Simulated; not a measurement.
**CsH (rocksalt (001) film, 5 layers): the gap up the ladder of methods**

Aim: the gap of CsH (rocksalt (001) film, 5 layers) at several levels of theory on one structure, with the time that each takes.

Method: density functionals, hybrids and G0W0, plane waves, PAW.

**1. The structure**

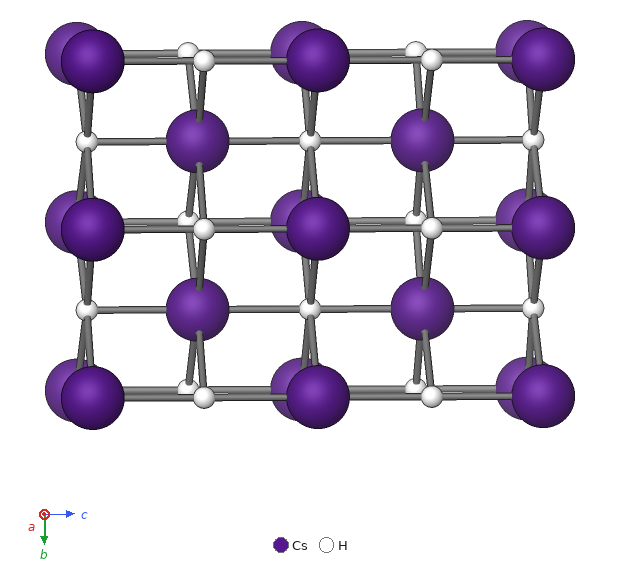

Start, viewed from the side, with the c axis across the page; caesium purple, hydrogen white. 1×2×1 cells are drawn. Some periodic images of atoms are drawn too.

The cell holds 10 atoms: 5 Cs and 5 H. Its edges and angles: a = 4.509 Å, b = 4.509 Å, c = 47.400 Å, α = 90.0°, β = 90.0°, γ = 90.0°. It derives from CsH. Vacuum lies along c.

Structure file:

```cif
data_structure
_symmetry_space_group_name_H-M 'P 1'
_symmetry_Int_Tables_number 1
_cell_length_a 4.5085
_cell_length_b 4.5085
_cell_length_c 47.4000
_cell_angle_alpha 90.000
_cell_angle_beta 90.000
_cell_angle_gamma 90.000
_cell_volume 963.49
loop_
_atom_site_label
_atom_site_type_symbol
_atom_site_fract_x
_atom_site_fract_y
_atom_site_fract_z
_atom_site_occupancy
Cs1 Cs 0.00000 0.00000 0.37230 1
H2 H 0.50000 0.50000 0.37352 1
Cs3 Cs 0.50000 0.50000 0.43626 1
H4 H 0.00000 0.00000 0.43544 1
Cs5 Cs 0.00000 0.00000 0.50000 1
H6 H 0.50000 0.50000 0.50000 1
Cs7 Cs 0.50000 0.50000 0.56374 1
H8 H 0.00000 0.00000 0.56456 1
Cs9 Cs 0.00000 0.00000 0.62770 1
H10 H 0.50000 0.50000 0.62648 1
```

The structure was relaxed with LDA (ions only). The runs that relaxed it are not among those shown. Spin-orbit coupling is left out unless a step names it. The Coulomb interaction is cut off across the vacuum.

**2. LDA on the 4×4×1 mesh**

The cheap functional maps the bands first; the places of the edges decide which points the dearer methods must see.

This step: DFT, LDA, plane waves, PAW; PAW set soft_1.

Contents of input.yaml:

```yaml
crystal:
  lattice:
    - [4.5085128368, 0.0, 0.0]
    - [0.0, 4.5085128368, 0.0]
    - [0.0, 0.0, 47.4]
  atoms:
    - { symbol: Cs, position: [0.0, 0.0, 0.3723029353] }
    - { symbol: H, position: [0.5, 0.5, 0.3735165359] }
    - { symbol: Cs, position: [0.5, 0.5, 0.4362594546] }
    - { symbol: H, position: [0.0, 0.0, 0.4354435434] }
    - { symbol: Cs, position: [0.0, 0.0, 0.5] }
    - { symbol: H, position: [0.5, 0.5, 0.5] }
    - { symbol: Cs, position: [0.5, 0.5, 0.5637405454] }
    - { symbol: H, position: [0.0, 0.0, 0.5645564566] }
    - { symbol: Cs, position: [0.0, 0.0, 0.6276970647] }
    - { symbol: H, position: [0.5, 0.5, 0.6264834641] }
  periodic: [true, true, false]
kpoints:
  mp_grid: { grid: [4, 4, 1] }
  band_path:
    path: [[0, 0, 0], [0.5, 0, 0], [0.5, 0.5, 0], [0, 0.5, 0], [0, 0, 0]]
    npoints: 10
hamiltonian:
  xc: lda
  pseudopotentials: { kind: paw, paw: { folder: soft_1 }, xc_functional: pbe }
scf:
  occupations: { method: fermi_dirac, width: 0.02 }
  n_extra_bands: 7
output:
  eigenvalues: true
  forces: true
  stress: true
  write_density: true
  write_potential: true
  elf: true
  volumetric_format: npy
```

Run with:

```bash
$ dft run input.yaml --threads 2 --pin off --max-ram 92160MiB --backend cuda --events-out ev --progress --plain --runs-dir out --devices 1 --max-vram 13GiB
```

Numbers of over 12 decimals in the logs are rounded to 6 here.

Log:

```text
scf.n_extra_bands = 7 over 25 filled bands (N_el = 50.0): the run solves 32 bands
GPUs: using 1 of 1 available (devices: 1).
Engine: dft, x86_64-unknown-linux-gnu
Pseudopotentials: kind: paw
Pseudopotential: Cs, paw, valence charge 9, recommended cutoff 420 eV (normal), soft_1/Cs.paw
Pseudopotential: H, paw, valence charge 1, recommended cutoff 420 eV (normal), soft_1/H.paw
Functional definition: SPW92
  exchange = slater_x
  correlation = pw_c
device memory: the entry about to start is reckoned to put 4.8 GiB on a device that reports 37.1 GiB free (of which the cap on the GPU budget leaves the run 13.0 GiB)
GPU FFT provider: cuFFT
GPU libraries: cuBLAS 13.8.2, cuFFT 12.4.0, cuSOLVER 12.3.4
Crystal: 10 atoms, lattice volume = 963.485 Å³
Basis set: ecut = 420 eV, 18927 PW (Γ)
Bands: 32, of which v1, the nominal top of the filled ones, is band 25 counted from 1 (24 counted from 0)
Symmetry: 16 space group operations
Space group: P4/mmm (ITA 123), of the structure as read, at distance tolerance 9.9e-5 Å
k-points: 6 of 16
Non-local potential: Cs, projectors of the file, l = 0: 3, l = 1: 2, l = 2: 2, l = 3: 2
Non-local potential: H, projectors of the file, l = 0: 2, l = 1: 1
PAW form: soft (Blöchl's): semilocal exchange-correlation on the pseudo side does not see the compensation charge
PAW frozen core: Cs, regenerated for the run's functional, and the local potential with it (the file was generated under x = pbe(κ = 0.804, μ = 0.219515), c = pbe(β = 0.066725))
PAW one-centre angular grid: Cs, 194 points (default); XC on 64 Gauss nodes
PAW one-centre angular grid: H, 110 points (default); XC on 64 Gauss nodes
Initial density: superposition of atomic densities (neutral atoms: chi_scale 0, normalization atom)
Initial wavefunctions: pseudopotential atomic-orbital guess
GPU buffer pool allocated for 327680 grid points (all kernels)
GPU transforms: local potential and band sums: pruned to the plane-wave sphere, on 32×32×320
Functional: x = slater, c = lda
SCF iter   1: F=—  HF=-27608.922140 eV  |F-HF|=—  |Δ(HF+E_count)|=         —  Δρ=2.45e-2  dr2=1.10e1  ethr=3.10e-3  ⟨swp⟩=26.0  Hψ=2010  notcnv=0
preconditioner: auto → Resta (q_TF=auto, 1.666 Å⁻¹)  ε∞=1.6  [insulator: Δε(μ)=3.545 eV  Ē_g=9.757 eV  σ=0.020 eV  W_gap=1.00  n_scr=76 (ndim 8)  ℏωp=7.6 eV  f_vac=0.616  D(μ)=0.00/eV (n_scr^D=0)  ε∞_Penn≈1.6  vacuum switching on, ρ_ref=6.9e-3 e/Å³]
SCF iter   2: F=—  HF=-27604.889057 eV  |F-HF|=—  |Δ(HF+E_count)|=    4.03e0  Δρ=5.69e-3  dr2=8.56e-1  ethr=3.10e-3  ⟨swp⟩=3.8  Hψ=455  notcnv=0  defer=10
SCF iter   3: F=—  HF=-27604.667751 eV  |F-HF|=—  |Δ(HF+E_count)|=   2.21e-1  Δρ=2.79e-3  dr2=5.41e-2  ethr=1.71e-3  ⟨swp⟩=3.0  Hψ=319  notcnv=0  defer=10
SCF iter   4: F=—  HF=-27604.674345 eV  |F-HF|=—  |Δ(HF+E_count)|=   6.59e-3  Δρ=5.40e-4  dr2=7.45e-3  ethr=1.08e-4  ⟨swp⟩=4.3  Hψ=386  notcnv=0  defer=10
SCF iter   5: F=—  HF=-27604.672823 eV  |F-HF|=—  |Δ(HF+E_count)|=   1.52e-3  Δρ=1.82e-4  dr2=5.81e-4  ethr=1.49e-5  ⟨swp⟩=3.2  Hψ=341  notcnv=0  defer=10
SCF iter   6: F=—  HF=-27604.672729 eV  |F-HF|=—  |Δ(HF+E_count)|=   9.41e-5  Δρ=3.62e-5  dr2=1.39e-5  ethr=1.16e-6  ⟨swp⟩=2.8  Hψ=324  notcnv=0  defer=10
SCF iter   7: F=—  HF=-27604.672786 eV  |F-HF|=—  |Δ(HF+E_count)|=   5.72e-5  Δρ=1.53e-5  dr2=5.32e-6  ethr=2.78e-8  ⟨swp⟩=2.8  Hψ=359  notcnv=0  defer=10
SCF iter   8: F=—  HF=-27604.672784 eV  |F-HF|=—  |Δ(HF+E_count)|=   1.63e-6  Δρ=3.26e-6  dr2=1.58e-7  ethr=1.06e-8  ⟨swp⟩=2.3  Hψ=303  notcnv=0  defer=10
SCF iter   9: F=-27604.672784 eV  HF=-27604.672784 eV  |F-HF|=5.93e-9  |Δ(HF+E_count)|=   4.29e-8  Δρ=8.01e-7  dr2=1.04e-8  ethr=2.00e-10  ⟨swp⟩=28.5  Hψ=2113  notcnv=0
SCF 1 converged in 9 iterations: F = -27604.672784 eV  dr2 = 1.04e-8
[...]
device memory: the entry about to start is reckoned to put 3.4 GiB on a device that reports 37.1 GiB free (of which the cap on the GPU budget leaves the run 13.0 GiB)
NSCF: frozen V_eff on 41 k-points
WARN: The output density's exchange-correlation potential varies sharply where the density is thin. Do not read a vacuum level from v_tot or v_xc, or from such a field of the output density. On a cell that repeats whose density bears no net charge and no dipole along the vacuum's axis use v_es (v_loc + v_h of the components); under efield.dipole_correction with no amplitude use v_es + v_field, which holds any externa [...]
SCF converged after 9 iterations
Free energy (F): -27604.672784 eV
Harris-Foulkes:  -27604.672784 eV  (|F-HF|=5.93e-9)
Internal energy: -27604.672784 eV  (E = F + TS)
E sigma→0 (E₀):  -27604.672784 eV
Fermi energy:    -2.338858 eV
--- Per-component energies (eV) ---
  E_band       = -640.605766
  E_kinetic    = 782.587565
  E_local      = -77819.589779  (includes V_loc(G=0)·N_el)
  E_nonlocal   = 127.630011
  E_hartree    = 38532.033313
  E_xc         = -932.936104
  E_vxc        = -744.630718  (∫ρ·V_xc dr)
  E_paw        = -24484.679142  (= ΣΔE_a)
  E_vpaw       = -50.658681  (= ΣTr[D̂ρ^β])
  E_aug_tail   = -0.004030  (compensation charges beyond the density's cutoff)
  E_ewald      = 36188.932582
  E_core_change = 1.352799  (= ΣΔE_core)
  E_smearing   = -0.000000  (= −TS)
  E_closure    = 0.000000  (closes the sum)
  Σ components = -27604.672784   (vs F -27604.672784, Δ=0.00e0)
--- Forces (eV/Å), atoms counted from 1 ---
  atom   1  Cs     0.00000000     0.00000000    -0.00180404
  atom   2  H      0.00000000     0.00000000    -0.00175173
  atom   3  Cs     0.00000000     0.00000000    -0.00165320
  atom   4  H      0.00000000     0.00000000    -0.00081951
  atom   5  Cs    -0.00000000     0.00000000     0.00000000
  atom   6  H      0.00000000    -0.00000000     0.00000000
  atom   7  Cs     0.00000000     0.00000000     0.00165320
  atom   8  H      0.00000000     0.00000000     0.00081951
  atom   9  Cs     0.00000000     0.00000000     0.00180404
  atom  10  H      0.00000000     0.00000000     0.00175173
  max |Σ_I F_I| component: 4.93e-31 eV/Å
--- 2D stress c σ (N/m, compression-positive) ---
       -2.224773       0.000000       0.000000
        0.000000      -2.224773       0.000000
        0.000000       0.000000       0.000000
  P = ½ c Tr σ = -2.2248 N/m
--- Band table (eV; the first three rows and the last of 6) ---
  k-point 0: bands = [... 21 lower, -4.7763, -4.6605, -4.4156, -4.3959, -0.7327 (-0.7340°), -0.7323 (-0.7336°), -0.6274 (-0.6274°), -0.2614 (-0.2613°), ... 3 higher]
  k-point 1: bands = [... 21 lower, -4.2570, -4.2553, -3.9762, -3.9164, -0.6939 (-0.6939°), -0.6289 (-0.6291°), -0.4689 (-0.4689°), -0.1984 (-0.1992°), ... 3 higher]
  k-point 2: bands = [... 21 lower, -3.8735, -3.6053, -3.4793, -3.3149, -1.3587, -1.3291, -0.8780, -0.8336, ... 3 higher]
  k-point 5: bands = [... 21 lower, -4.6177, -4.3302, -4.2164, -4.0598, -0.4301, -0.4301, -0.0105, -0.0105, ... 3 higher]
  ° read free of the cell's end (the report's vacuum.weakly_bound_levels)
```

It took 11 s on 1 × NVIDIA H100 80GB HBM3 (shared by 6 runs) with 2 threads of AMD EPYC 7R13 (Zen 3), shared host; peak memory 1.1 GiB.

In the SCF lines HF is the Harris–Foulkes energy and dr2 the Hartree energy of the density residual, in eV; the loop may stop once dr2 is under the threshold and the program's other checks hold. Hψ counts applications of the Hamiltonian.

This step gave:

- filled bands: 25
- gap: 1.956 eV
- valence top at: X
- conduction bottom at: X
- least direct gap: 1.956 eV
- cell height: 47.40 Å
- thickness between outer atoms: 12.11 Å
- ionisation potential (top face): 3.315 eV
- electron affinity (top face): 1.359 eV

The gap is direct, at (0.500, 0.000, 0.000).

**3. LDA+SOC on the 4×4×1 mesh**

Spin-orbit coupling can split or shift the edges; a non-collinear run measures by how much.

This step: DFT, LDA with spin-orbit coupling, plane waves, PAW; PAW set soft_1.

input.yaml: that of step 2 with these lines changed.

```diff
@@ -20,10 +20,13 @@
   band_path:
-    path: [[0, 0, 0], [0.5, 0, 0], [0.5, 0.5, 0], [0, 0.5, 0], [0, 0, 0]]
-    npoints: 10
+    path: [[0.0, 0.0, 0.0], [0.5, 0.0, 0.0], [0.5, 0.5, 0.0], [0.0, 0.5, 0.0]]
+    npoints: 1
 hamiltonian:
   xc: lda
-  pseudopotentials: { kind: paw, paw: { folder: soft_1 }, xc_functional: pbe }
+  pseudopotentials: { kind: paw_fr, paw: { folder: soft_1 }, xc_functional: pbe }
 scf:
-  occupations: { method: fermi_dirac, width: 0.02 }
-  n_extra_bands: 7
+  occupations: { method: fixed }
+  n_extra_bands: 14
+magnetization:
+  noncollinear: true
+  spin_orbit: true
 output:
@@ -32,5 +35 @@
   stress: true
-  write_density: true
-  write_potential: true
-  elf: true
-  volumetric_format: npy
```

Log:

```text
[...]
GPUs: using 1 of 1 available (devices: 1).
[...]
non-collinear run that drives no moment, with spin-orbit: no starting moment large enough to seed its density (crystal.atoms[].spin), no starting occupations that ask for one, no magnetisation constraint and no magnetic field, so the semilocal B_xc is pinned to zero
[...]
GPU FFT provider: cuFFT
GPU libraries: cuBLAS 13.8.2, cuFFT 12.4.0, cuSOLVER 12.3.4
Crystal: 10 atoms, lattice volume = 963.485 Å³
Basis set: ecut = 420 eV, 18927 PW (Γ)
Bands: 64, of which v1, the nominal top of the filled ones, is band 50 counted from 1 (49 counted from 0)
Symmetry: 16 space group operations + 16 with time reversal
[...]
k-points: 6 of 16
Projection manifold: j_resolved (fully-relativistic pseudo-atomic orbitals)
[...]
atom   9  Cs     0.00000000     0.00000000     0.00113972
  atom  10  H      0.00000000     0.00000000     0.00101503
  max |Σ_I F_I| component: 4.34e-19 eV/Å
--- 2D stress c σ (N/m, compression-positive) ---
       -2.236770       0.000000       0.000000
        0.000000      -2.236770       0.000000
        0.000000       0.000000       0.000000
  P = ½ c Tr σ = -2.2368 N/m
--- Band table (eV; the first three rows and the last of 6) ---
  k-point 0: bands = [... 46 lower, -4.4168, -4.4168, -4.3959, -4.3959, -0.7356 (-0.7369°), -0.7356 (-0.7369°), -0.7350 (-0.7363°), -0.7350 (-0.7363°), ... 10 higher]
  k-point 1: bands = [... 46 lower, -3.9775, -3.9775, -3.9164, -3.9164, -0.6971 (-0.6972°), -0.6971 (-0.6972°), -0.6296 (-0.6298°), -0.6296 (-0.6298°), ... 10 higher]
  k-point 2: bands = [... 46 lower, -3.4807, -3.4807, -3.3157, -3.3157, -1.3589, -1.3589, -1.3294, -1.3294, ... 10 higher]
  k-point 5: bands = [... 46 lower, -4.2191, -4.2191, -4.0627, -4.0627, -0.4356, -0.4356, -0.4281, -0.4281, ... 10 higher]
  ° read free of the cell's end (the report's vacuum.weakly_bound_levels)
[key lines of the parts left out:]
SCF converged after 9 iterations
Magnetization: |M| = 0.0000 μB,  M = (+0.0000, +0.0000, +0.0000) μB
Free energy (F): -27625.191550 eV
Fermi energy:    -3.315654 eV
```

Run time: 9.5 s. Hardware: 1 × NVIDIA H100 80GB HBM3 (shared by 6 runs) with 2 threads; peak memory 1.2 GiB.

This step gave:

| Property | Result |
| --- | --- |
| gap | 1.957 eV |
| valence top at | X |
| conduction bottom at | X |
| least direct gap | 1.957 eV |
| cell height | 47.40 Å |
| thickness between outer atoms | 12.11 Å |
| ionisation potential (top face) | 3.315 eV |
| electron affinity (top face) | 1.359 eV |

The gap is that of LDA.

**4. HSE06 on the 4×4×1 mesh**

The screened hybrid is the usual rung above semilocal functionals: a quarter of exact exchange, cut off beyond a few ångström.

This step: DFT, HSE06, plane waves, PAW; PAW set soft_1.

input.yaml: that of step 3 with these lines changed.

```diff
@@ -23,13 +23,12 @@
 hamiltonian:
-  xc: lda
-  pseudopotentials: { kind: paw_fr, paw: { folder: soft_1 }, xc_functional: pbe }
+  xc: hse06
+  pseudopotentials: { kind: paw, paw: { folder: soft_1 } }
 scf:
   occupations: { method: fixed }
-  n_extra_bands: 14
-magnetization:
-  noncollinear: true
-  spin_orbit: true
+  n_extra_bands: 7
 output:
   eigenvalues: true
-  forces: true
-  stress: true
+  write_density: true
+  write_potential: true
+  elf: true
+  volumetric_format: npy
```

Log:

```text
[...]
GPUs: using 1 of 1 available (devices: 1).
[...]
davidson cushion auto → on  (no smearing: the cushion is to keep the highest requested band from converging to the state above it; pin scf.eigensolver.cushion to override)
[...]
GPU FFT provider: cuFFT
GPU libraries: cuBLAS 13.8.2, cuFFT 12.4.0, cuSOLVER 12.3.4
Crystal: 10 atoms, lattice volume = 963.485 Å³
Basis set: ecut = 420 eV, 18927 PW (Γ)
[...]
k-point 0: bands = [... 21 lower, -5.1050, -5.0889, -4.8135, -4.7543, -0.5003, -0.4994, 0.2911, 0.6228, ... 3 higher]
  k-point 1: bands = [... 21 lower, -4.6769, -4.5925, -4.3689, -4.2749, -0.2032, -0.1938, 0.4185, 0.4921, ... 3 higher]
  k-point 2: bands = [... 21 lower, -4.2850, -4.0137, -3.8741, -3.7230, -0.4699, -0.4507, -0.0266, 0.0073, ... 3 higher]
  k-point 5: bands = [... 21 lower, -5.0473, -4.7529, -4.6287, -4.4758, 0.4868, 0.4868, 0.8850, 0.8850, ... 3 higher]
  the weakly bound empty levels are not read free of the cell's end (exact_exchange)
[key lines of the parts left out:]
Free energy (F): -28460.223026 eV
Fermi energy:    -3.722992 eV
```

Run time: 56 s. Hardware: 1 × NVIDIA H100 80GB HBM3 (shared by 6 runs) with 2 threads; peak memory 1.9 GiB.

This step gave:

```yaml
gap: 3.223 eV
valence_top_at: X
conduction_bottom_at: Γ
least_direct_gap: 3.253 eV
ionisation_potential_top_face: 3.723 eV
electron_affinity_top_face: 0.5001 eV
```

The gap stands +1.27 eV against LDA, and the conduction bottom moves to Γ.

**5. G0W0@LDA, 4×4×1 mesh, 1146 empty bands, screening to 65 eV, PAW set soft_1 files**

G0W0 replaces the xc potential by the self-energy, built once from these orbitals. Only a window of levels is corrected, while the sums run over the empty bands that the input names. This step takes PAW set soft_1 files.

This step: G0W0 on LDA, plane waves, PAW; PAW set soft_1.

input.yaml: that of step 4 with these lines changed.

```diff
@@ -19,16 +19,13 @@
   mp_grid: { grid: [4, 4, 1] }
-  band_path:
-    path: [[0.0, 0.0, 0.0], [0.5, 0.0, 0.0], [0.5, 0.5, 0.0], [0.0, 0.5, 0.0]]
-    npoints: 1
 hamiltonian:
-  xc: hse06
-  pseudopotentials: { kind: paw, paw: { folder: soft_1 } }
+  xc: lda
+  pseudopotentials: { kind: paw, paw: { folder: soft_1 }, xc_functional: pbe }
 scf:
   occupations: { method: fixed }
-  n_extra_bands: 7
-output:
-  eigenvalues: true
-  write_density: true
-  write_potential: true
-  elf: true
-  volumetric_format: npy
+  convergence: { dr2_threshold: 1.0e-10 }
+gw:
+  n_empty_bands: 1146
+  ecut_chi: 65.0
+  qp_bands: [v3, c3]
+  qp_kpoints: band_edges
+  screening: { model: contour_deformation }
```

Log:

```text
GPUs: using 1 of 1 available (devices: 1).
[...]
GPU FFT provider: cuFFT
GPU libraries: cuBLAS 13.8.2, cuFFT 12.4.0, cuSOLVER 12.3.4
Crystal: 10 atoms, lattice volume = 963.485 Å³
Basis set: ecut = 420 eV, 18927 PW (Γ)
Bands: 35, of which v1, the nominal top of the filled ones, is band 25 counted from 1 (24 counted from 0)
[... 1 set-up line as in the run before ...]
[...]
k-points: 6 of 16
[...]
5    24     -4.2163   -12.9408     2.2226    -9.4515  0.7147    -5.5871    -5.4830  root ?
     5    25     -4.0597   -13.2096     2.1455    -9.8074  0.7245    -5.4027    -5.3163  root
     5    26     -0.4300    -3.5820    -3.3666    -8.0703  0.8058     0.7347     0.6917  root
     5    27     -0.4300    -3.5820    -3.3666    -8.0703  0.8058     0.7347     0.6917  root
     5    28     -0.0104    -3.7703    -3.3077    -8.2309  0.8018     1.1960     1.1425  root
[key lines of the parts left out:]
SCF converged after 10 iterations
Free energy (F): -27604.672784 eV
Fermi energy:    -3.314847 eV
```

Wall time 69 s (1 × NVIDIA H100 80GB HBM3 (shared by 6 runs) with 2 threads); peak memory 5.6 GiB.

This step gave:

* bands summed: 1171
* plane waves in the screening matrix: 1103
* G0W0 gap on the mesh: 4.256 eV
* k of the valence top: 0, -0.5, 0
* k of the conduction bottom: 0, -0.5, 0
* starting gap on the mesh: 1.956 eV
* least direct G0W0 gap on the computed points: 4.256 eV

The gap on the mesh goes from 1.96 eV to 4.26 eV, a correction of +2.30 eV. Between the two edge states, bare exchange in place of the xc potential would open the gap by 7.28 eV, and correlation takes back 4.98 eV.

**6. All levels together**

Times are wall times on 1 × NVIDIA H100 80GB HBM3 (shared by 6 runs) with 2 threads of AMD EPYC 7R13 (Zen 3), shared host, good to a factor of about two. G0W0 rows are gaps on the mesh, lowered by the amount that the mesh misses the start's edges, a rough step that assumes the same correction there, and left as they are where G0W0 moved an edge. Each GW time includes its own self-consistent start, and the row with a band path holds that path's cost.

| level | mesh | empty bands, cutoff | gap (eV) | least direct gap (eV) | time |
| --- | --- | --- | --- | --- | --- |
| LDA | 4×4×1 | - | 1.96 | 1.96 | 11 s |
| LDA+SOC | 4×4×1 | - | 1.96 | 1.96 | 9.5 s |
| HSE06 | 4×4×1 | - | 3.22 | 3.25 | 56 s |
| G0W0@LDA | 4×4×1 | 1146, 65 eV | 4.26 | - | 69 s |

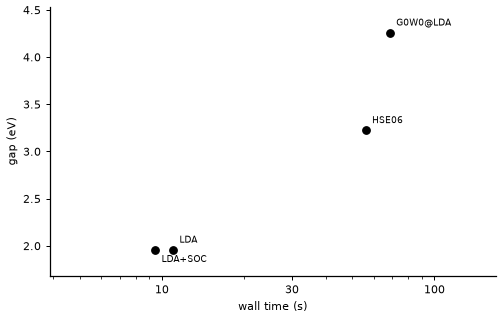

Gap against wall time for each level.

**7. Summary of results**

```
LDA              : 1.96 eV
LDA+SOC          : 1.96 eV
HSE06            : 3.22 eV
G0W0@LDA         : 4.26 eV (1171 bands)
how G0W0 is read : gap on the mesh, lowered by the amount that the mesh misses the start's edges, a rough step that assumes the same correction there
known limits     : not at the basis limit; coarse mesh for a sheet; no spin-orbit coupling
```

No functional comes within 0.25 eV of G0W0@LDA. Of the functionals, HSE06 lies nearest G0W0@LDA (−1.03 eV). Spin-orbit coupling changes the LDA gap by +0.001 eV; only rows marked SOC hold it. Bands and cutoff are finite, so the gap is not at the basis limit. The miss can reach some tenths of an eV and take either sign; the mesh is an error of its own. In a film the band edges may be surface states, so its gap need not approach the bulk's. At these cutoffs the gaps of films stand short of the band limit, often by tenths of an eV, while the trend with thickness is less touched. The mesh in the plane is coarse for a sheet; gap and any exciton binding can still move on denser ones.

[Paths, hosts, dates, memory and timing lines, banners, echoed tables and standing remarks are left out of the program output.]

[Logs are printed without paths, hosts, clocks, repeated set-up lines and the standing remarks that a program may print on its own settings, such as how far it seeks lower states.]

[Runs of the session that timed out or met a known fault of the program may be left out.]

[Cells called generated may have been cut or substituted from an entry of the Crystallography Open Database or the Materials Project.]

[Hosts, paths, dates, database ids (printed as entryN), source tags and the programs' standing remarks are cut or masked in the printed files.]
